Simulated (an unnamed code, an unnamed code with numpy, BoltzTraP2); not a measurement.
## GeF2 (invented, rutile type): Seebeck coefficient, 600 K against p-type doping, fitted and tested on a withheld row

System: GeF2 (invented, rutile type), 2 Ge and 4 F in the cell, space group P4_2/mnm. Cell as run: a = 5.163, b = 5.163, c = 3.493 Å, angles 90.0, 90.0, 90.0°, 6 atoms. From the study “Band extrema and thermoelectric coefficients of GeF2 (invented, rutile type)”.

Method: DFT PBEsol, scalar-relativistic, plane waves, PAW (unnamed code). Settings shared by all rows: cutoff 420 eV. Semilocal functionals usually give gaps that are too small, and light masses that are too light along with them. Spin–orbit coupling is left out, which can shift and split bands of the heavier elements. The structure was built on a prototype and is not known to exist; its stability against other structures was not tested.

Boltzmann transport in rigid bands with a constant relaxation time, without phonon drag. Mean of the diagonal.

The table, with one value held back:

```csv
p-type doping (cm⁻³),"Seebeck coefficient, 600 K (μV/K)"
1.000e17,875.9
1.000e18,677.5
3.000e18,583.0
1.000e19,?
3.000e19,385.8
1.000e20,285.2
3.000e20,198.9
1.000e21,118.8
```

Fit the rows given and predict the Seebeck coefficient, 600 K at p-type doping = 1.000e19 cm⁻³.

**Law.** For a non-degenerate semiconductor the Seebeck coefficient moves by (k/e) ln 10 = 198 μV/K for each decade of carriers, a straight line in log10 n. Only rows with |S| over 200 μV/K (a picked bound, near the onset of degeneracy) and past any maximum of |S| are used. In symbols, S = c0 + c1 log10 n, with Seebeck coefficient, 600 K in μV/K.

**Fit.** Least squares on 5 rows: the means are 18.5908 for log10 n and 561.48 for the value; the sums about the means are Sxx = 5.66383 and Sxy = -1116.19. So c1 = Sxy/Sxx = -197.074 and c0 = 561.48 − c1 × 18.5908 = 4225.24.

```csv
p-type doping (cm⁻³),log10 n,computed,fit,computed − fit
1.000e17,17,875.9,874.98,0.92
1.000e18,18,677.5,677.91,-0.41
3.000e18,18.477,583.0,583.90,-0.90
3.000e19,19.477,385.8,386.83,-1.03
1.000e20,20,285.2,283.76,1.44
```

The slope is -197 μV/K a decade, 99 % of the non-degenerate 198.

**Prediction.** At p-type doping = 1.000e19 cm⁻³, log10 n = 19, so the law predicts 480.83 μV/K. The computed value is 479.5 μV/K, 1.33 below the prediction (0.3 % of it). The row lies between fitted rows, so this is an interpolation. The miss is 1.3 times the rms residual of the fit, 1.00.

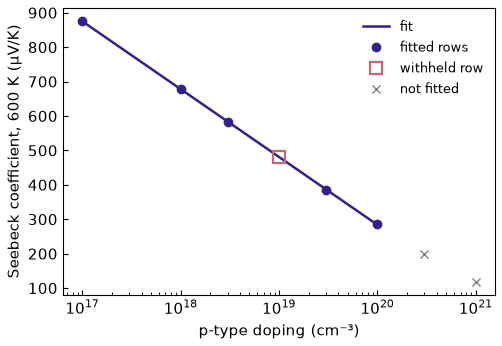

The rows, the fitted law and the withheld row.

Wall times in the study that this comes from, which may hold more runs than are used here (unnamed code, PBEsol, GeF2, 6 atoms, cutoff 420 eV), all on 4 threads of Intel Xeon 6975P-C (Granite Rapids), shared host:

| run | k-mesh | dense mesh | runs | wall time |
| --- | --- | --- | --- | --- |
| SCF | 4×4×6 | – | 1 | 0.53 s |
| cell relaxation | 4×4×6 | – | 1 | 5.8 s |
| cell relaxation | 6×6×8 | – | 3 | 3.1 to 5 s each |
| SCF, dense-mesh levels and bands, from a saved state | 6×6×8 | 10×10×14 | 1 | 3.8 s |
| SCF and states at listed k-points, from a saved state | 6×6×8 | – | 3 | 1.4 to 3.1 s each |

[Launcher and loader lines and one remark on files are left out of these logs.]

[Logs are printed without paths, hosts, clocks, repeated set-up lines and the standing remarks that a program may print on its own settings, such as how far it seeks lower states.]

[Hosts, paths, dates, database ids (printed as entryN), source tags and the programs' standing remarks are cut or masked in the printed files.]
